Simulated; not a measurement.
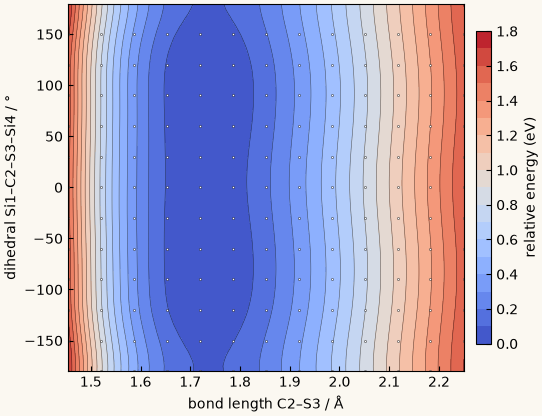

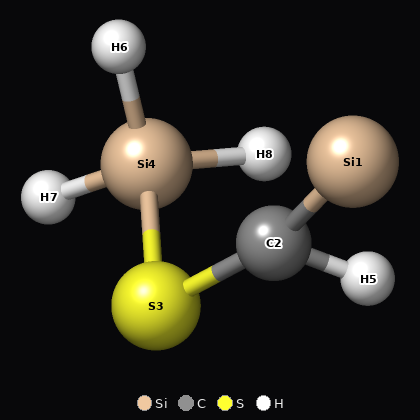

Energy landscape of CH4SSi2. Coordinates scanned: (1) bond length C2–S3; (2) dihedral Si1–C2–S3–Si4. Nothing is relaxed (all other coordinates rigid). Grid: 13 × 12 points. Points are written as (first, second). Energies: eV, counted from the relaxed molecule at the same level. Method: RKS PBE0-D4/def2-TZVP.

In the figure: filled contours, dots at the grid points. Between grid points the surface is interpolated. The second picture is the structure at the lowest point.

### Summarise what can be read from the map.

The lowest grid point is at (1.719 Å, 90°), 0.0017 eV from the relaxed molecule at the same level. The highest grid point, (1.454 Å, −180°), lies 1.71 eV above the lowest. Round the minimum the two coordinates are nearly uncoupled.

The input of one point:

```yaml
crystal:
  periodic: [false, false, false]
  atoms:
    - { symbol: Si, position_ang: [1.067436, 2.703119, -0.061504] }
    - { symbol: C, position_ang: [1.141211, 1.032842, -0.267463] }
    - { symbol: S, position_ang: [1.304193, -0.648945, 0.048748] }
    - { symbol: Si, position_ang: [-0.771112, -0.992724, 0.442725] }
    - { symbol: H, position_ang: [1.018393, 1.288946, -1.377513] }
    - { symbol: H, position_ang: [-1.207807, -0.174355, 1.601274] }
    - { symbol: H, position_ang: [-0.922196, -2.440229, 0.746903] }
    - { symbol: H, position_ang: [-1.582133, -0.632643, -0.747506] }
basis:
  gaussian: { orbitals: def2-TZVP }
hamiltonian:
  xc: pbe0
  dispersion: d4
output:
  forces: true
```

The whole map (156 points run) took 8.2 min on 1 thread of AMD EPYC 9R45 96-Core Processor (Zen 5), with other jobs on the host.
